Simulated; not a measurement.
Run report: C2H7FSi, molecular dynamics (part 1 of 3)

The run: molecular dynamics of C2H7FSi. Method and program: RKS PBE/6-31G.

It belongs to a series of runs on one base structure; here: dynamics from the start.

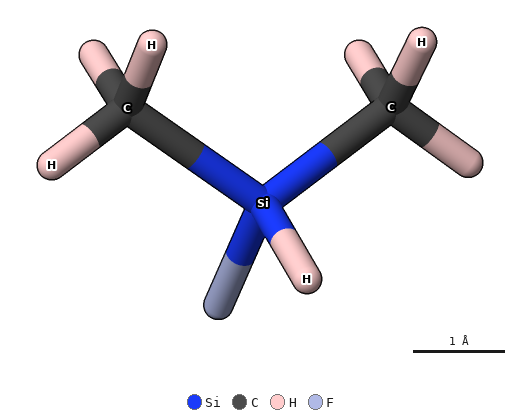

Figure 1. The input geometry (stick view, seen at a tilt). Bond lengths as drawn: C–H 1.10 Å, C–Si 1.90 Å, F–Si 1.72 Å and H–Si 1.52 Å.

**Summary**

```tsv
quantity	value
outcome	finished
mean temperature over the second half	95 K
trajectory	150 steps, 150 fs
ensemble	nve
temperature in the input	200.0 K
time step	1.0 fs
potential energy (last step)	−12772.3412 eV
mean-field energy (last step)	−12772.3412 eV
largest force (length of the vector) (last step)	1.757 eV/Å
hardware	1 thread of Arm Neoverse V2, 24 GiB of memory available, shared host
wall time	4.8 min
peak memory	0.1 GiB
```

**Notes**

So short a trajectory is not equilibrated.

**The input**
```yaml
crystal:
  periodic: [false, false, false]
  atoms:
    - { symbol: Si, position_ang: [0.106627, 0.094163, 0.022134] }
    - { symbol: C, position_ang: [-0.05546, -0.061101, 1.91129] }
    - { symbol: H, position_ang: [-1.112108, -0.174944, 2.20496] }
    - { symbol: H, position_ang: [0.504657, -0.930452, 2.291392] }
    - { symbol: H, position_ang: [0.34391, 0.846653, 2.396707] }
    - { symbol: H, position_ang: [1.563674, 0.220577, -0.387915] }
    - { symbol: C, position_ang: [-0.918982, 1.545594, -0.656749] }
    - { symbol: H, position_ang: [-1.982964, 1.429543, -0.391665] }
    - { symbol: H, position_ang: [-0.555563, 2.49483, -0.225524] }
    - { symbol: H, position_ang: [-0.841381, 1.612513, -1.753754] }
    - { symbol: F, position_ang: [-0.471508, -1.363476, -0.696276] }
basis:
  gaussian: { orbitals: "6-31G" }
hamiltonian:
  xc: pbe
md:
  timestep: 1.0
  n_steps: 150
  ensemble: nve
  temperature: 200.0
  initial_velocities: maxwell_boltzmann
  seed: 979120
  masses: [{ species: H, mass: 10.0 }]
```

Command:
```bash
dft run input.yaml --threads 1 --pin off --max-ram 2048MiB --backend cpu --events-out ev --progress --plain --runs-dir out
```

**The program's output**
```
Engine: dft, aarch64-unknown-linux-gnu
Functional definition: PBE
  parameter kappa = 0.804
  parameter beta = 0.06672455060314922
  exchange = pbe_x(kappa = kappa, mu = beta*pi^2/3)
  correlation = pbe_c(beta = beta)
752 factors; integrals over basis functions are off by at most 1.7e-4 eV
mean field evaluation 1: about -12761.5814 eV, gradient 6.9e1 eV
mean field evaluation 2: about -12747.6106 eV, gradient 1.0e2 eV
mean field evaluation 4: about -12772.3767 eV, gradient 6.9e0 eV
mean field evaluation 8: about -12772.4589 eV, gradient 2.5e-2 eV
mean field -12772.45892055 eV, -469.3792078467 hartree, gradient 9.8e-6 eV, S^2 0.000000; 0 other end points of the search recorded, 0 dependent functions left out
the calculation of the forces begins
reference -12772.45895013 eV, -469.3792089338 hartree; 21, 21 occupied and 33, 33 virtual orbitals, 752 factors
md step     0: t =     0.00 fs  T =   200.0 K  F+E_penalty+E_count = -12772.45892055 eV  E_kin = 0.232668 eV  conserved = -12772.22625256 eV  (24 SCF iters)
these checks for a lower state are left out or cut short: starts, cluster_reference, orbital_swaps, neighbouring_geometries, increment
752 factors; integrals over basis functions are off by at most 1.7e-4 eV
mean field evaluation 16: about -12772.4625 eV, gradient 6.4e-1 eV
mean field -12772.45252806 eV, -469.3789729268 hartree, gradient 3.0e-5 eV, S^2 0.000000; 0 other end points of the search recorded, 0 dependent functions left out
the calculation of the forces begins
reference -12772.45255765 eV, -469.3789740144 hartree; 21, 21 occupied and 33, 33 virtual orbitals, 752 factors
md step     1: t =     1.00 fs  T =   194.6 K  F+E_penalty+E_count = -12772.45252806 eV  E_kin = 0.226354 eV  conserved = -12772.22617366 eV  (24 SCF iters)
[... from here on the SCF iterations and repeated set-up lines of each step are left out, up to the last step ...]
md step     2: t =     2.00 fs  T =   179.4 K  F+E_penalty+E_count = -12772.43469871 eV  E_kin = 0.208747 eV  conserved = -12772.22595125 eV  (24 SCF iters)
md step     3: t =     3.00 fs  T =   157.6 K  F+E_penalty+E_count = -12772.40895903 eV  E_kin = 0.183323 eV  conserved = -12772.22563644 eV  (24 SCF iters)
md step     4: t =     4.00 fs  T =   133.2 K  F+E_penalty+E_count = -12772.38029028 eV  E_kin = 0.154988 eV  conserved = -12772.22530215 eV  (25 SCF iters)
md step     5: t =     5.00 fs  T =   110.8 K  F+E_penalty+E_count = -12772.35397315 eV  E_kin = 0.128946 eV  conserved = -12772.22502714 eV  (22 SCF iters)
md step     6: t =     6.00 fs  T =    94.1 K  F+E_penalty+E_count = -12772.33434551 eV  E_kin = 0.109469 eV  conserved = -12772.22487649 eV  (21 SCF iters)
md step     7: t =     7.00 fs  T =    85.0 K  F+E_penalty+E_count = -12772.32378544 eV  E_kin = 0.098903 eV  conserved = -12772.22488231 eV  (20 SCF iters)
md step     8: t =     8.00 fs  T =    83.5 K  F+E_penalty+E_count = -12772.32221220 eV  E_kin = 0.097178 eV  conserved = -12772.22503371 eV  (21 SCF iters)
md step     9: t =     9.00 fs  T =    87.7 K  F+E_penalty+E_count = -12772.32725664 eV  E_kin = 0.101976 eV  conserved = -12772.22528049 eV  (25 SCF iters)
md step    10: t =    10.00 fs  T =    94.1 K  F+E_penalty+E_count = -12772.33504166 eV  E_kin = 0.109492 eV  conserved = -12772.22554982 eV  (25 SCF iters)
md step    11: t =    11.00 fs  T =    99.3 K  F+E_penalty+E_count = -12772.34132152 eV  E_kin = 0.115554 eV  conserved = -12772.22576755 eV  (24 SCF iters)
md step    12: t =    12.00 fs  T =   100.4 K  F+E_penalty+E_count = -12772.34264839 eV  E_kin = 0.116771 eV  conserved = -12772.22587721 eV  (24 SCF iters)
md step    13: t =    13.00 fs  T =    95.8 K  F+E_penalty+E_count = -12772.33726843 eV  E_kin = 0.111417 eV  conserved = -12772.22585162 eV  (24 SCF iters)
md step    14: t =    14.00 fs  T =    85.8 K  F+E_penalty+E_count = -12772.32555566 eV  E_kin = 0.099858 eV  conserved = -12772.22569804 eV  (24 SCF iters)
md step    15: t =    15.00 fs  T =    72.6 K  F+E_penalty+E_count = -12772.30990395 eV  E_kin = 0.084448 eV  conserved = -12772.22545566 eV  (23 SCF iters)
md step    16: t =    16.00 fs  T =    59.2 K  F+E_penalty+E_count = -12772.29410603 eV  E_kin = 0.068918 eV  conserved = -12772.22518793 eV  (24 SCF iters)
md step    17: t =    17.00 fs  T =    49.3 K  F+E_penalty+E_count = -12772.28235123 eV  E_kin = 0.057384 eV  conserved = -12772.22496765 eV  (22 SCF iters)
md step    18: t =    18.00 fs  T =    45.8 K  F+E_penalty+E_count = -12772.27808493 eV  E_kin = 0.053229 eV  conserved = -12772.22485585 eV  (22 SCF iters)
md step    19: t =    19.00 fs  T =    50.0 K  F+E_penalty+E_count = -12772.28305220 eV  E_kin = 0.058169 eV  conserved = -12772.22488288 eV  (22 SCF iters)
md step    20: t =    20.00 fs  T =    61.7 K  F+E_penalty+E_count = -12772.29681905 eV  E_kin = 0.071780 eV  conserved = -12772.22503931 eV  (24 SCF iters)
md step    21: t =    21.00 fs  T =    78.8 K  F+E_penalty+E_count = -12772.31691237 eV  E_kin = 0.091631 eV  conserved = -12772.22528138 eV  (25 SCF iters)
md step    22: t =    22.00 fs  T =    98.0 K  F+E_penalty+E_count = -12772.33949802 eV  E_kin = 0.113951 eV  conserved = -12772.22554745 eV  (25 SCF iters)
md step    23: t =    23.00 fs  T =   115.7 K  F+E_penalty+E_count = -12772.36034880 eV  E_kin = 0.134572 eV  conserved = -12772.22577647 eV  (25 SCF iters)
md step    24: t =    24.00 fs  T =   128.8 K  F+E_penalty+E_count = -12772.37581512 eV  E_kin = 0.149894 eV  conserved = -12772.22592125 eV  (25 SCF iters)
md step    25: t =    25.00 fs  T =   135.5 K  F+E_penalty+E_count = -12772.38358479 eV  E_kin = 0.157630 eV  conserved = -12772.22595458 eV  (23 SCF iters)
md step    26: t =    26.00 fs  T =   135.2 K  F+E_penalty+E_count = -12772.38312342 eV  E_kin = 0.157252 eV  conserved = -12772.22587169 eV  (24 SCF iters)
md step    27: t =    27.00 fs  T =   129.0 K  F+E_penalty+E_count = -12772.37575392 eV  E_kin = 0.150064 eV  conserved = -12772.22568966 eV  (24 SCF iters)
md step    28: t =    28.00 fs  T =   119.4 K  F+E_penalty+E_count = -12772.36436851 eV  E_kin = 0.138920 eV  conserved = -12772.22544842 eV  (25 SCF iters)
md step    29: t =    29.00 fs  T =   109.7 K  F+E_penalty+E_count = -12772.35278331 eV  E_kin = 0.127578 eV  conserved = -12772.22520566 eV  (23 SCF iters)
md step    30: t =    30.00 fs  T =   103.0 K  F+E_penalty+E_count = -12772.34481886 eV  E_kin = 0.119793 eV  conserved = -12772.22502606 eV  (24 SCF iters)
md step    31: t =    31.00 fs  T =   101.7 K  F+E_penalty+E_count = -12772.34328753 eV  E_kin = 0.118324 eV  conserved = -12772.22496307 eV  (22 SCF iters)
md step    32: t =    32.00 fs  T =   106.7 K  F+E_penalty+E_count = -12772.34916413 eV  E_kin = 0.124123 eV  conserved = -12772.22504142 eV  (22 SCF iters)
md step    33: t =    33.00 fs  T =   116.9 K  F+E_penalty+E_count = -12772.36121398 eV  E_kin = 0.135968 eV  conserved = -12772.22524567 eV  (22 SCF iters)
md step    34: t =    34.00 fs  T =   129.6 K  F+E_penalty+E_count = -12772.37624033 eV  E_kin = 0.150717 eV  conserved = -12772.22552343 eV  (23 SCF iters)
md step    35: t =    35.00 fs  T =   141.1 K  F+E_penalty+E_count = -12772.38990884 eV  E_kin = 0.164109 eV  conserved = -12772.22579940 eV  (22 SCF iters)
md step    36: t =    36.00 fs  T =   147.8 K  F+E_penalty+E_count = -12772.39792775 eV  E_kin = 0.171932 eV  conserved = -12772.22599621 eV  (23 SCF iters)
md step    37: t =    37.00 fs  T =   147.2 K  F+E_penalty+E_count = -12772.39725973 eV  E_kin = 0.171205 eV  conserved = -12772.22605492 eV  (23 SCF iters)
md step    38: t =    38.00 fs  T =   138.5 K  F+E_penalty+E_count = -12772.38703683 eV  E_kin = 0.161084 eV  conserved = -12772.22595309 eV  (22 SCF iters)
md step    39: t =    39.00 fs  T =   123.1 K  F+E_penalty+E_count = -12772.36890027 eV  E_kin = 0.143186 eV  conserved = -12772.22571450 eV  (23 SCF iters)
md step    40: t =    40.00 fs  T =   104.2 K  F+E_penalty+E_count = -12772.34660774 eV  E_kin = 0.121198 eV  conserved = -12772.22540929 eV  (23 SCF iters)
md step    41: t =    41.00 fs  T =    85.8 K  F+E_penalty+E_count = -12772.32493781 eV  E_kin = 0.099804 eV  conserved = -12772.22513333 eV  (23 SCF iters)
md step    42: t =    42.00 fs  T =    71.5 K  F+E_penalty+E_count = -12772.30820546 eV  E_kin = 0.083232 eV  conserved = -12772.22497329 eV  (21 SCF iters)
md step    43: t =    43.00 fs  T =    63.6 K  F+E_penalty+E_count = -12772.29892805 eV  E_kin = 0.073958 eV  conserved = -12772.22497039 eV  (21 SCF iters)
md step    44: t =    44.00 fs  T =    62.0 K  F+E_penalty+E_count = -12772.29718462 eV  E_kin = 0.072080 eV  conserved = -12772.22510430 eV  (21 SCF iters)
md step    45: t =    45.00 fs  T =    65.0 K  F+E_penalty+E_count = -12772.30090555 eV  E_kin = 0.075597 eV  conserved = -12772.22530836 eV  (24 SCF iters)
md step    46: t =    46.00 fs  T =    69.9 K  F+E_penalty+E_count = -12772.30687710 eV  E_kin = 0.081373 eV  conserved = -12772.22550394 eV  (25 SCF iters)
md step    47: t =    47.00 fs  T =    74.2 K  F+E_penalty+E_count = -12772.31195253 eV  E_kin = 0.086320 eV  conserved = -12772.22563244 eV  (25 SCF iters)
md step    48: t =    48.00 fs  T =    75.9 K  F+E_penalty+E_count = -12772.31398498 eV  E_kin = 0.088316 eV  conserved = -12772.22566927 eV  (23 SCF iters)
md step    49: t =    49.00 fs  T =    74.5 K  F+E_penalty+E_count = -12772.31225131 eV  E_kin = 0.086631 eV  conserved = -12772.22562025 eV  (24 SCF iters)
md step    50: t =    50.00 fs  T =    70.4 K  F+E_penalty+E_count = -12772.30740222 eV  E_kin = 0.081893 eV  conserved = -12772.22550913 eV  (24 SCF iters)
md step    51: t =    51.00 fs  T =    65.1 K  F+E_penalty+E_count = -12772.30111513 eV  E_kin = 0.075749 eV  conserved = -12772.22536577 eV  (23 SCF iters)
md step    52: t =    52.00 fs  T =    60.5 K  F+E_penalty+E_count = -12772.29562765 eV  E_kin = 0.070408 eV  conserved = -12772.22521929 eV  (24 SCF iters)
md step    53: t =    53.00 fs  T =    58.6 K  F+E_penalty+E_count = -12772.29326283 eV  E_kin = 0.068167 eV  conserved = -12772.22509610 eV  (20 SCF iters)
md step    54: t =    54.00 fs  T =    61.0 K  F+E_penalty+E_count = -12772.29598914 eV  E_kin = 0.070970 eV  conserved = -12772.22501959 eV  (22 SCF iters)
md step    55: t =    55.00 fs  T =    68.8 K  F+E_penalty+E_count = -12772.30502958 eV  E_kin = 0.080020 eV  conserved = -12772.22500955 eV  (22 SCF iters)
md step    56: t =    56.00 fs  T =    82.1 K  F+E_penalty+E_count = -12772.32054062 eV  E_kin = 0.095462 eV  conserved = -12772.22507906 eV  (22 SCF iters)
md step    57: t =    57.00 fs  T =    99.9 K  F+E_penalty+E_count = -12772.34141027 eV  E_kin = 0.116180 eV  conserved = -12772.22522984 eV  (25 SCF iters)
md step    58: t =    58.00 fs  T =   120.2 K  F+E_penalty+E_count = -12772.36524723 eV  E_kin = 0.139800 eV  conserved = -12772.22544771 eV  (24 SCF iters)
md step    59: t =    59.00 fs  T =   140.1 K  F+E_penalty+E_count = -12772.38863089 eV  E_kin = 0.162932 eV  conserved = -12772.22569924 eV  (23 SCF iters)
md step    60: t =    60.00 fs  T =   156.2 K  F+E_penalty+E_count = -12772.40766200 eV  E_kin = 0.181729 eV  conserved = -12772.22593264 eV  (24 SCF iters)
md step    61: t =    61.00 fs  T =   165.6 K  F+E_penalty+E_count = -12772.41878746 eV  E_kin = 0.192701 eV  conserved = -12772.22608607 eV  (23 SCF iters)
md step    62: t =    62.00 fs  T =   166.5 K  F+E_penalty+E_count = -12772.41976647 eV  E_kin = 0.193664 eV  conserved = -12772.22610284 eV  (24 SCF iters)
md step    63: t =    63.00 fs  T =   158.7 K  F+E_penalty+E_count = -12772.41052241 eV  E_kin = 0.184567 eV  conserved = -12772.22595578 eV  (23 SCF iters)
md step    64: t =    64.00 fs  T =   144.3 K  F+E_penalty+E_count = -12772.39351533 eV  E_kin = 0.167845 eV  conserved = -12772.22567039 eV  (24 SCF iters)
md step    65: t =    65.00 fs  T =   127.2 K  F+E_penalty+E_count = -12772.37329934 eV  E_kin = 0.147968 eV  conserved = -12772.22533160 eV  (24 SCF iters)
md step    66: t =    66.00 fs  T =   111.9 K  F+E_penalty+E_count = -12772.35519011 eV  E_kin = 0.130131 eV  conserved = -12772.22505898 eV  (25 SCF iters)
md step    67: t =    67.00 fs  T =   101.8 K  F+E_penalty+E_count = -12772.34343471 eV  E_kin = 0.118481 eV  conserved = -12772.22495391 eV  (22 SCF iters)
md step    68: t =    68.00 fs  T =    98.5 K  F+E_penalty+E_count = -12772.33967563 eV  E_kin = 0.114628 eV  conserved = -12772.22504752 eV  (21 SCF iters)
md step    69: t =    69.00 fs  T =   100.7 K  F+E_penalty+E_count = -12772.34247383 eV  E_kin = 0.117188 eV  conserved = -12772.22528594 eV  (22 SCF iters)
md step    70: t =    70.00 fs  T =   105.3 K  F+E_penalty+E_count = -12772.34810981 eV  E_kin = 0.122547 eV  conserved = -12772.22556243 eV  (25 SCF iters)
md step    71: t =    71.00 fs  T =   108.7 K  F+E_penalty+E_count = -12772.35219278 eV  E_kin = 0.126419 eV  conserved = -12772.22577373 eV  (24 SCF iters)
md step    72: t =    72.00 fs  T =   107.8 K  F+E_penalty+E_count = -12772.35126506 eV  E_kin = 0.125406 eV  conserved = -12772.22585863 eV  (24 SCF iters)
md step    73: t =    73.00 fs  T =   101.4 K  F+E_penalty+E_count = -12772.34378683 eV  E_kin = 0.117978 eV  conserved = -12772.22580888 eV  (24 SCF iters)
md step    74: t =    74.00 fs  T =    90.0 K  F+E_penalty+E_count = -12772.33032168 eV  E_kin = 0.104666 eV  conserved = -12772.22565524 eV  (24 SCF iters)
md step    75: t =    75.00 fs  T =    75.4 K  F+E_penalty+E_count = -12772.31310790 eV  E_kin = 0.087662 eV  conserved = -12772.22544566 eV  (23 SCF iters)
md step    76: t =    76.00 fs  T =    60.3 K  F+E_penalty+E_count = -12772.29532887 eV  E_kin = 0.070100 eV  conserved = -12772.22522894 eV  (23 SCF iters)
md step    77: t =    77.00 fs  T =    47.5 K  F+E_penalty+E_count = -12772.28034134 eV  E_kin = 0.055295 eV  conserved = -12772.22504627 eV  (25 SCF iters)
md step    78: t =    78.00 fs  T =    39.6 K  F+E_penalty+E_count = -12772.27101099 eV  E_kin = 0.046084 eV  conserved = -12772.22492745 eV  (20 SCF iters)
md step    79: t =    79.00 fs  T =    38.1 K  F+E_penalty+E_count = -12772.26921969 eV  E_kin = 0.044330 eV  conserved = -12772.22488982 eV  (20 SCF iters)
md step    80: t =    80.00 fs  T =    43.5 K  F+E_penalty+E_count = -12772.27556621 eV  E_kin = 0.050627 eV  conserved = -12772.22493951 eV  (20 SCF iters)
md step    81: t =    81.00 fs  T =    55.2 K  F+E_penalty+E_count = -12772.28926313 eV  E_kin = 0.064193 eV  conserved = -12772.22507037 eV  (22 SCF iters)
md step    82: t =    82.00 fs  T =    71.3 K  F+E_penalty+E_count = -12772.30823694 eV  E_kin = 0.082972 eV  conserved = -12772.22526466 eV  (24 SCF iters)
md step    83: t =    83.00 fs  T =    89.3 K  F+E_penalty+E_count = -12772.32942523 eV  E_kin = 0.103932 eV  conserved = -12772.22549284 eV  (24 SCF iters)
md step    84: t =    84.00 fs  T =   106.2 K  F+E_penalty+E_count = -12772.34926001 eV  E_kin = 0.123544 eV  conserved = -12772.22571584 eV  (24 SCF iters)
md step    85: t =    85.00 fs  T =   119.0 K  F+E_penalty+E_count = -12772.36430366 eV  E_kin = 0.138416 eV  conserved = -12772.22588806 eV  (24 SCF iters)
md step    86: t =    86.00 fs  T =   125.5 K  F+E_penalty+E_count = -12772.37197815 eV  E_kin = 0.146014 eV  conserved = -12772.22596376 eV  (24 SCF iters)
md step    87: t =    87.00 fs  T =   125.0 K  F+E_penalty+E_count = -12772.37127423 eV  E_kin = 0.145365 eV  conserved = -12772.22590890 eV  (24 SCF iters)
```
